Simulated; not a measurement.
# Single-point calculation of GdMg3

The run: single-point calculation of GdMg3 (Fm-3m, 4 atoms in the cell). Method and program: DFT, PBE, plane waves, PAW, spin-polarised.

The structure was built on a prototype by a generator; it need not be a known phase. Figures and captions count atoms from 1; the log counts them from 0 in places.

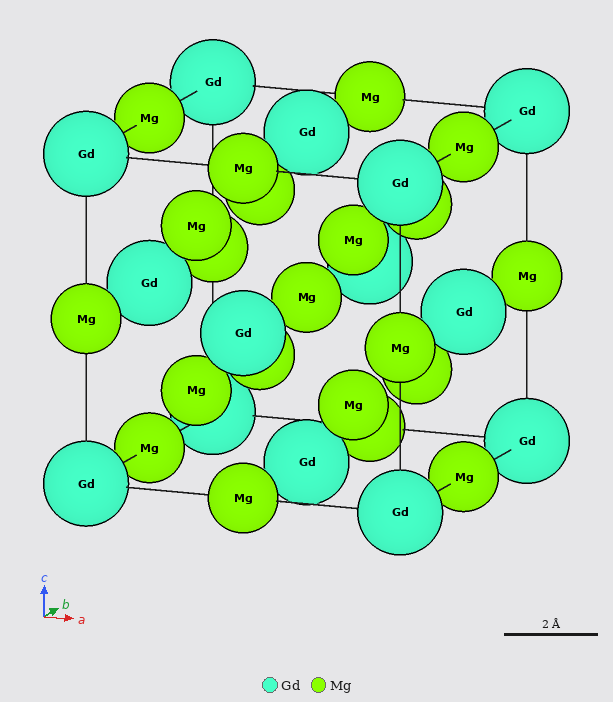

The structure (spheres-only view of the cell 4 times as large as that of the calculation, set on its symmetry axes, seen slightly off an axis).

### Key numbers

| quantity | value |
| --- | --- |
| outcome | converged |
| space group (tolerance 0.01 Å) | Fm-3m (225) |
| electrons treated | 48 |
| free energy | −15103.9900 eV |
| Fermi energy | 7.864 eV |
| gap on the k-point mesh | none (metallic) |
| net moment of the cell | 7.20 μB |
| integrated absolute moment | 7.29 μB |
| pressure | 0.02 GPa |
| largest force (length of the vector) | under 0.001 eV/Å |
| hardware | 4 threads of Arm Neoverse V1, 24 GiB of memory available, shared host |
| wall time | 7.9 s (CPU time 25 s) |
| peak memory | 0.59 GiB |

### Remarks

Settings chosen away from the usual ones: scf.n_extra_bands set to 16.

### The input
```yaml
crystal:
  lattice:
    - [0.0, 3.6787846088, 3.6787846088]
    - [3.6787846088, 0.0, 3.6787846088]
    - [3.6787846088, 3.6787846088, 0.0]
  atoms:
    - { symbol: Gd, position: [0.0, 0.0, 0.0], spin: 7.7 }
    - { symbol: Mg, position: [0.5, 0.5, 0.5] }
    - { symbol: Mg, position: [0.25, 0.25, 0.25] }
    - { symbol: Mg, position: [0.75, 0.75, 0.75] }
basis:
  ecutwfc: 420
kpoints:
  mp_grid: { grid: [10, 10, 10] }
hamiltonian:
  xc: pbe
scf:
  occupations: { method: gaussian, width: 0.1 }
  n_extra_bands: 16
output:
  forces: true
  eigenvalues: true
  stress: true
magnetization:
  spin_polarized: true
```

Command:
```bash
dft run input.yaml --threads 4 --pin off --max-ram 10240MiB --backend cpu --events-out ev --progress --plain --runs-dir out
```

### Log
```
scf.n_extra_bands = 16 over 24 filled bands (N_el = 48.0): the run solves 40 bands
Engine: dft, aarch64-unknown-linux-gnu
Pseudopotentials: kind: paw
Pseudopotential: Gd, paw, valence charge 18, recommended cutoff 420 eV (normal), Gd.paw
Pseudopotential: Mg, paw, valence charge 10, recommended cutoff 420 eV (normal), Mg.paw
Functional definition: PBE
  parameter kappa = 0.804
  parameter beta = 0.06672455060314922
  exchange = pbe_x(kappa = kappa, mu = beta*pi^2/3)
  correlation = pbe_c(beta = beta)
Crystal: 4 atoms, lattice volume = 99.573 Å³
Basis set: ecut = 420 eV, 1917 PW (Γ), exchange–correlation on 72×72×72 points (8 copies of the dense FFT grid, shifted against one another)
Bands: 40, of which v1, the nominal top of the filled ones, is band 24 counted from 1 (23 counted from 0)
Symmetry: 48 space group operations
Space group: Fm-3m (ITA 225), of the structure as read, at distance tolerance 4.6e-5 Å
Magnetic group: BNS 225.116 (UNI 1618), of the structure as read, at distance tolerance 4.6e-5 Å
k-points: 47 of 1000
Non-local potential: Gd, projectors of the file, l = 0: 3, l = 1: 2, l = 2: 2, l = 3: 3
Non-local potential: Mg, projectors of the file, l = 0: 3, l = 1: 2, l = 2: 1
PAW form: soft (Blöchl's): semilocal exchange-correlation on the pseudo side does not see the compensation charge
PAW one-centre angular grid: Gd, 590 points (default); XC on 64 Gauss nodes
PAW one-centre angular grid: Mg, 110 points (default); XC on 64 Gauss nodes
Initial density: superposition of atomic densities (chi_scale 0.1, normalization cell)
Starting moments: Σ|m| = 7.7 μB on 1 of 4 sites
Initial wavefunctions: pseudopotential atomic-orbital guess
Functional: x = pbe(κ = 0.804, μ = 0.2195149727645171), c = pbe(β = 0.06672455060314922)
iter 1 solved again at ethr=5.84e-4 eV; its pass at ethr=3.10e-3 eV (dr2=2.80e-1 eV) is discarded
SCF iter   1: F=—  HF=-15103.849107 eV  |F-HF|=—  |Δ(HF+E_count)|=         —  Δρ=1.54e-2 (↑8.23e-3 ↓1.54e-2)  dr2=2.80e-1  dr2_m=8.32e-2  M=7.088 μB ∫|m|=7.140 μB  β_m=0.30  ethr=5.84e-4  ⟨swp⟩=2.2  Hψ=22386  notcnv=0
Mixer restart at iter 1: flushing history
preconditioner: auto → Kerker (q_TF=auto, 2.416 Å⁻¹)  [metal: Δε(μ)=0.029 eV  Ē_g=7.086 eV  σ=0.100 eV  W_gap=0.16  n_scr=26 (ndim 8)  ℏωp=14.9 eV  f_vac=0.000  D(μ)=4.44/eV (n_scr^D=50)]
spin=Collinear: Kerker preconditioning applied to the charge; magnetization (m = ρ↑ − ρ↓) channel mixes plain (no charge-response kernel on spin).
SCF iter   2: F=—  HF=-15103.878470 eV  |F-HF|=—  |Δ(HF+E_count)|=   2.94e-2  Δρ=1.34e-2 (↑6.48e-3 ↓1.34e-2)  dr2=2.14e-1  dr2_m=5.77e-2  M=7.088 μB ∫|m|=7.149 μB  β_m=0.49  ethr=5.83e-4  ⟨swp⟩=1.4  Hψ=3839  notcnv=0
SCF iter   3: F=—  HF=-15103.983054 eV  |F-HF|=—  |Δ(HF+E_count)|=   1.05e-1  Δρ=4.34e-3 (↑3.33e-3 ↓4.34e-3)  dr2=2.40e-2  dr2_m=9.52e-3  M=7.116 μB ∫|m|=7.202 μB  β_m=0.57  ethr=4.45e-4  ⟨swp⟩=2.8  Hψ=7041  notcnv=0
SCF iter   4: F=—  HF=-15103.986456 eV  |F-HF|=—  |Δ(HF+E_count)|=   3.40e-3  Δρ=1.85e-3 (↑8.78e-4 ↓1.85e-3)  dr2=9.42e-3  dr2_m=6.86e-4  M=7.157 μB ∫|m|=7.252 μB  β_m=0.69  ethr=5.01e-5  ⟨swp⟩=2.0  Hψ=6784  notcnv=0  defer=173
SCF iter   5: F=—  HF=-15103.989617 eV  |F-HF|=—  |Δ(HF+E_count)|=   3.16e-3  Δρ=5.99e-4 (↑2.31e-4 ↓5.99e-4)  dr2=6.14e-4  dr2_m=1.05e-4  M=7.188 μB ∫|m|=7.275 μB  β_m=0.85  ethr=1.96e-5  ⟨swp⟩=2.0  Hψ=5621  notcnv=0  defer=226
SCF iter   6: F=—  HF=-15103.989951 eV  |F-HF|=—  |Δ(HF+E_count)|=   3.34e-4  Δρ=9.38e-5 (↑9.38e-5 ↓8.72e-5)  dr2=2.34e-5  dr2_m=2.34e-6  M=7.200 μB ∫|m|=7.288 μB  β_m=0.92  ethr=1.28e-6  ⟨swp⟩=2.0  Hψ=5409  notcnv=0  defer=263
SCF iter   7: F=—  HF=-15103.989962 eV  |F-HF|=—  |Δ(HF+E_count)|=   1.16e-5  Δρ=3.01e-5 (↑2.57e-5 ↓3.01e-5)  dr2=2.42e-6  dr2_m=3.73e-7  M=7.201 μB ∫|m|=7.290 μB  β_m=0.96  ethr=4.88e-8  ⟨swp⟩=2.1  Hψ=5603  notcnv=0  defer=263
SCF iter   8: F=—  HF=-15103.989965 eV  |F-HF|=—  |Δ(HF+E_count)|=   2.41e-6  Δρ=7.38e-6 (↑7.38e-6 ↓6.47e-6)  dr2=2.16e-7  dr2_m=6.89e-9  M=7.202 μB ∫|m|=7.292 μB  β_m=0.98  ethr=5.04e-9  ⟨swp⟩=2.0  Hψ=6050  notcnv=0  defer=263
SCF iter   9: F=—  HF=-15103.989965 eV  |F-HF|=—  |Δ(HF+E_count)|=   1.32e-8  Δρ=2.58e-6 (↑2.50e-6 ↓2.58e-6)  dr2=2.72e-8  dr2_m=6.65e-11  M=7.203 μB ∫|m|=7.292 μB  β_m=0.99  ethr=4.50e-10  ⟨swp⟩=2.0  Hψ=6005  notcnv=0  defer=263
SCF iter  10: F=-15103.989965 eV  HF=-15103.989965 eV  |F-HF|=2.34e-8  |Δ(HF+E_count)|=   8.78e-9  Δρ=4.19e-6 (↑4.54e-7 ↓4.19e-6)  dr2=1.81e-8  dr2_m=4.60e-9  M=7.203 μB ∫|m|=7.292 μB  ethr=5.67e-11  ⟨swp⟩=5.2  Hψ=14939  notcnv=0
SCF 1 converged in 10 iterations: F = -15103.989965 eV  dr2 = 1.81e-8
  greatest PAW one-centre occupation: 1.000 electrons in one spin orbital (limit 2), on the Mg atom at site 3 (counted from 0), in its partial waves of l = 0
```

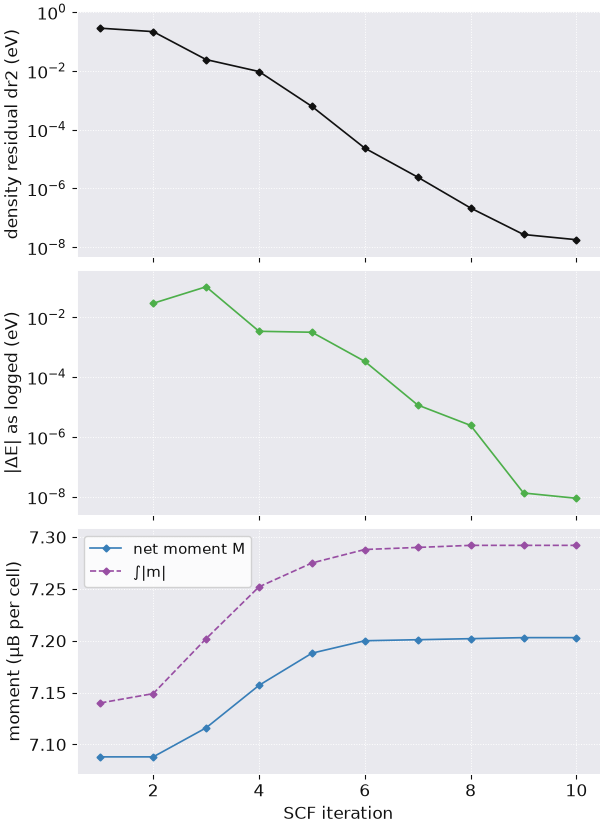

Convergence of the self-consistent field: density residual dr2, size of the energy change and magnetic moment against the SCF iteration. The residual falls at every step. The net moment goes from 7.1 to 7.2 μB per cell.

```
SCF converged after 10 iterations
Magnetization: 7.2028 μB (27.6014 up, 20.3986 down)
Absolute magnetization: 7.2928 μB (∫|ρ↑−ρ↓|, with the PAW one-centre terms)
Spin contamination: 0.0252 ħ² per cell (⟨S²⟩ above its minimum at these occupations)
Per-site moments (μB) at R_I (Å): [(7.041781077479138, 1.314192382087199), (-0.02366334269539608, 1.314192382087199), (0.010601640769791873, 1.3141923820871992), (0.010601640769792873, 1.314192382087199)]
Free energy (F): -15103.989965 eV
Harris-Foulkes:  -15103.989965 eV  (|F-HF|=2.34e-8)
Internal energy: -15103.977903 eV  (E = F + TS)
E sigma→0 (E₀):  -15103.983934 eV
Entropy (-TS):   -0.012062 eV (-3.015 meV/atom)
Fermi energy:    7.863731 eV
--- Per-component energies (eV) ---
  E_band       = -1108.046015
  E_kinetic    = 626.285301
  E_local      = -7013.057581  (includes V_loc(G=0)·N_el)
  E_nonlocal   = 578.176282
  E_hartree    = 2625.558206
  E_xc         = -318.015158
  E_vxc        = -362.280766  (∫ρ·V_xc dr)
  E_paw        = -7327.231770  (= ΣΔE_a)
  E_vpaw       = -188.293176  (= ΣTr[D̂ρ^β])
  E_aug_tail   = -0.000011  (compensation charges beyond the density's cutoff)
  E_ewald      = -4275.693171
  E_smearing   = -0.012062  (= −TS)
  E_closure    = 0.000000  (closes the sum)
  Σ components = -15103.989965   (vs F -15103.989965, Δ=0.00e0)
--- Forces (eV/Å), atoms counted from 1 ---
  atom   1  Gd    -0.00000000     0.00000000    -0.00000000
  atom   2  Mg     0.00000000     0.00000000    -0.00000000
  atom   3  Mg     0.00000000     0.00000000     0.00000000
  atom   4  Mg     0.00000000    -0.00000000    -0.00000000
  max |Σ_I F_I| component: 2.31e-18 eV/Å
--- Stress (GPa, compression-positive) ---
        0.024857      -0.000000       0.000000
        0.000000       0.024857       0.000000
        0.000000      -0.000000       0.024857
  P = ⅓ Tr σ = 0.0249 GPa (0.249 kbar)
--- Band table (eV; the first three rows and the last of 94) ---
  k-point 0 ↑: bands = ["-67.7465", "-67.6788", "-67.6785", "-37.4709", "-34.4988", "-34.4988", "-34.4988", "-34.4344", "-34.4344", "-34.4344", "-34.4311", "-34.4311", "-34.4311", "-14.9139", "-14.9139", "-14.9139", "1.6151", "3.0559", "3.0780", "3.0780", "3.0780", "3.1096", "3.1096", "3.1096", "7.0886", "7.0886", "7.0886", "8.5755", "8.5755", "9.9843", "9.9843", "9.9843", "10.3851", "12.3085", "13.0994", "13.0994", "13.0994", "14.5174", "14.5174", "14.5174"]
  k-point 1 ↑: bands = ["-67.7465", "-67.6787", "-67.6785", "-37.4709", "-34.4989", "-34.4989", "-34.4988", "-34.4343", "-34.4343", "-34.4342", "-34.4313", "-34.4312", "-34.4312", "-14.9155", "-14.9142", "-14.9142", "1.7116", "3.0568", "3.0776", "3.0787", "3.0787", "3.1083", "3.1083", "3.1096", "6.8311", "7.1224", "7.1224", "8.4120", "8.4120", "9.6911", "10.2731", "10.2731", "10.6839", "12.4141", "12.7913", "12.8609", "12.8609", "14.6069", "14.6069", "15.0459"]
  k-point 2 ↑: bands = ["-67.7465", "-67.6787", "-67.6785", "-37.4709", "-34.4989", "-34.4989", "-34.4988", "-34.4341", "-34.4341", "-34.4338", "-34.4316", "-34.4314", "-34.4314", "-14.9197", "-14.9148", "-14.9148", "1.9967", "3.0592", "3.0767", "3.0807", "3.0807", "3.1052", "3.1052", "3.1097", "6.2171", "7.1637", "7.1637", "8.2396", "8.2396", "9.1974", "10.7681", "10.7681", "11.0952", "11.7804", "12.4346", "12.4346", "13.7001", "14.7375", "14.7375", "15.7607"]
  k-point 46 ↓: bands = ["-67.7524", "-67.6784", "-67.6784", "-34.5064", "-34.5055", "-34.5052", "-34.4491", "-34.4345", "-34.4327", "-34.4320", "-34.4312", "-34.4311", "-34.3558", "-12.6569", "-12.6520", "-12.6467", "4.7105", "5.0425", "5.3330", "6.0032", "8.0559", "8.1742", "8.2643", "8.2702", "8.2741", "8.2781", "8.2807", "8.7716", "9.4455", "9.4706", "10.1661", "10.8593", "12.9177", "13.4732", "13.6738", "14.2108", "14.5733", "15.6408", "16.1334", "17.7335"]
```

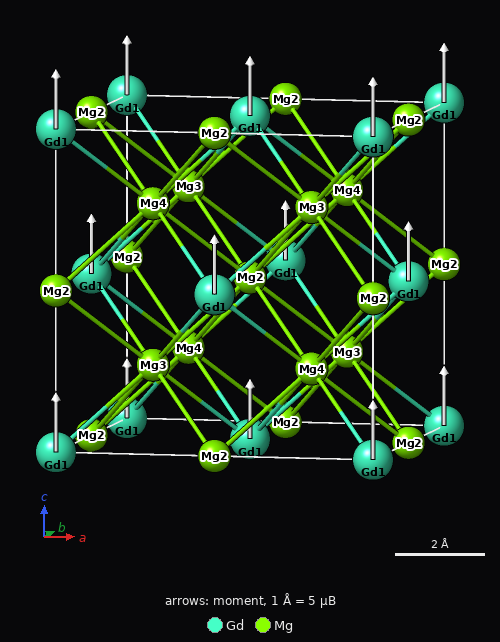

Magnetic moments of the sites as white arrows (ball-and-stick view of the cell 4 times as large as that of the calculation, set on its symmetry axes, seen slightly off an axis; atoms are numbered from 1 in the order of the input); small moments hardly show. The run is collinear, so the axis drawn is arbitrary. Site moments: Gd1 (7.04 μB). They are counted near the atoms and needn't add up to the moment of the cell.

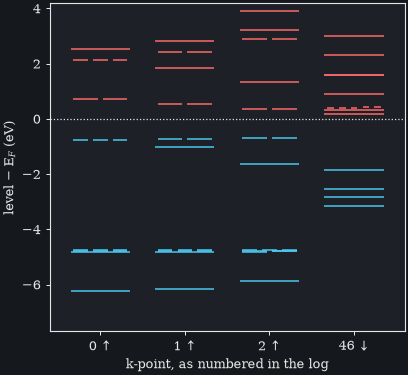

Kohn–Sham levels near the Fermi level (dotted) at the few k-points that the log prints; levels within 0.02 eV of each other stand side by side. The system is metallic on the full mesh.
